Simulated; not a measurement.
GaH3O···NH3···HF

The calculation's input:

```
crystal:
  periodic: [false, false, false]
  atoms:
    - { symbol: Ga, position_ang: [-0.7179, 0.6309, -0.9914] }
    - { symbol: O, position_ang: [1.439, 0.8291, -0.6475] }
    - { symbol: H, position_ang: [-0.8823, -0.1648, -2.3069] }
    - { symbol: H, position_ang: [-1.2638, 2.0338, -0.6747] }
    - { symbol: H, position_ang: [0.2246, -0.748, 1.2193] }
    - { symbol: "N", position_ang: [-1.036, -0.7246, 0.7778] }
    - { symbol: H, position_ang: [1.5889, 0.1246, 0.3998] }
    - { symbol: F, position_ang: [1.4162, -0.5986, 1.3459] }
    - { symbol: H, position_ang: [2.1696, 0.6662, -1.2405] }
    - { symbol: H, position_ang: [-1.6204, -0.3666, 1.5264] }
    - { symbol: H, position_ang: [-1.3179, -1.682, 0.5917] }
basis:
  gaussian: { orbitals: def2-SVP }
hamiltonian:
  xc: pbe
relax:
  f_tol: 0.15
  max_steps: 25
  restrain:
    - { distance: [0, 5], at: 3.23, k: 30.0 }
    - { distance: [4, 7], at: 2.18, k: 30.0 }
    - { distance: [6, 1], at: 2.27, k: 30.0 }
    - { distance: [0, 1], at: 1.88, k: 30.0 }
    - { distance: [4, 5], at: 1.02, k: 30.0 }
    - { distance: [6, 7], at: 0.88, k: 30.0 }
output:
  orbitals: {}
```

Launched as:

```sh
dft run input.yaml --threads 2 --pin off --max-ram 3072MiB --backend cpu --events-out ev --progress --plain --runs-dir out
```

The fields are those of the run's last geometry, not of the input's.

Not at a stationary point (largest force 1.7 eV/Å).

All numbers below come from RKS PBE/def2-SVP.

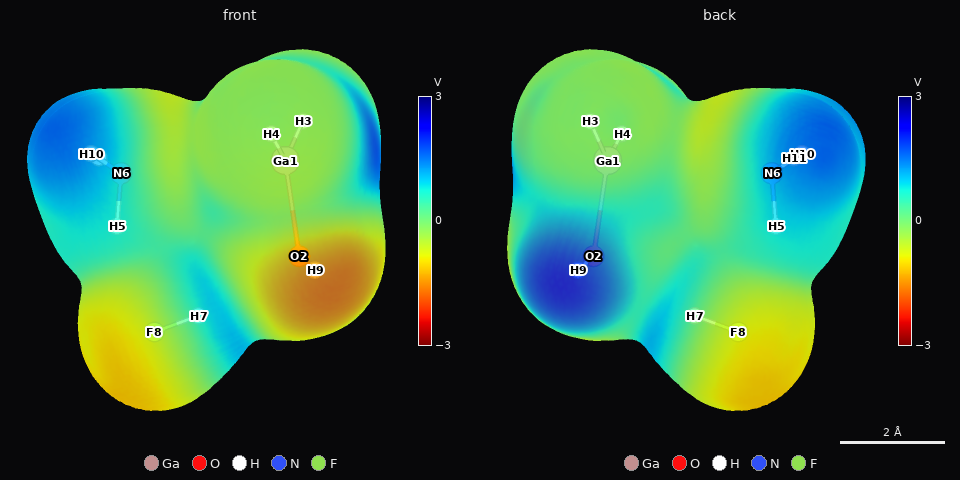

Figure 1. The molecular electrostatic potential painted on the density surface at 0.002 e/bohr³, seen from the front and from behind; red is negative and blue positive.

Which sites attract a positive test charge, and which a negative one?

A positive charge is drawn to the negative regions and a negative charge to the positive ones. The most negative region (about −1.6 V) lies over O2, the most positive (about +2.0 V) over H9. O2 is a likely acceptor of a hydrogen bond.

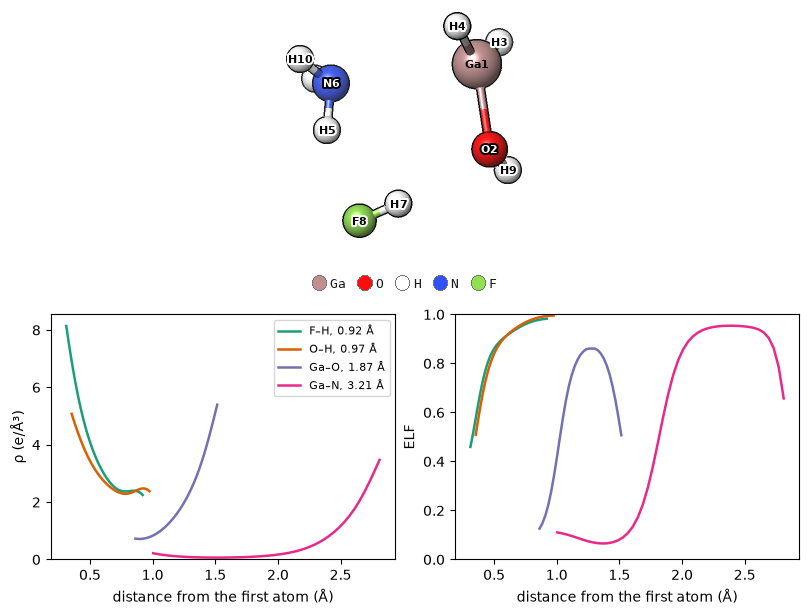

Figure 2. Total electron density and electron localisation function along straight lines between neighbouring atoms. The curves leave out the atomic cores. The structure is drawn too.

Compare the contacts.

F–H (0.92 Å): ρ at the midpoint is about 4.7 e/Å³; the ELF climbs to about 1 towards the hydrogen, as it does in any bond to H (a covalent bond by its length).
O–H (0.97 Å): the density is about 3.5 e/Å³ at the midpoint; the ELF climbs to about 1 towards the hydrogen; an ordinary covalent bond to hydrogen.
Ga–O (1.87 Å): ρ is about 0.73 e/Å³ halfway; the ELF peaks at about 0.85 in the valence shell of O, 0.6 Å from its nucleus, and is about 0.20 at the midpoint.
Ga1···N6 (3.21 Å): the density falls to about 0.07 e/Å³ on the way; the ELF dips to about 0.05 between them.

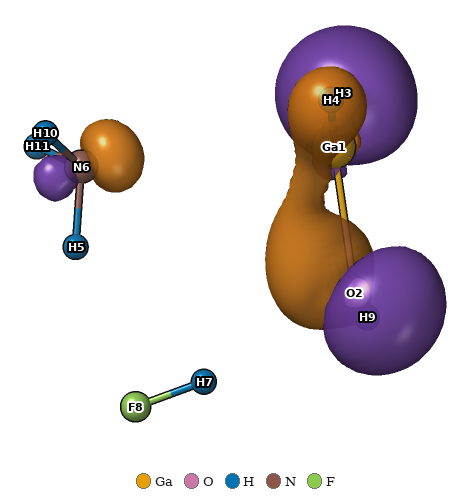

Figure 3. The HOMO−1 at ±0.15 Å⁻³ᐟ² (orange and purple are the two phases), seen across its widest extent.

Where does this orbital lie, and at what energy?

Its weight (Hirshfeld) is mainly on O2 (about 45 %), Ga1 (about 20 %) and H3 (about 20 %). Its energy is −6.92 eV.

The PBE/def2-SVP relaxation behind this (11 atoms in its input) took 20 s on 2 threads of AMD EPYC 7B13 (Zen 3), with a peak memory of 0.17 GiB. The host was shared, and the program was a development build.
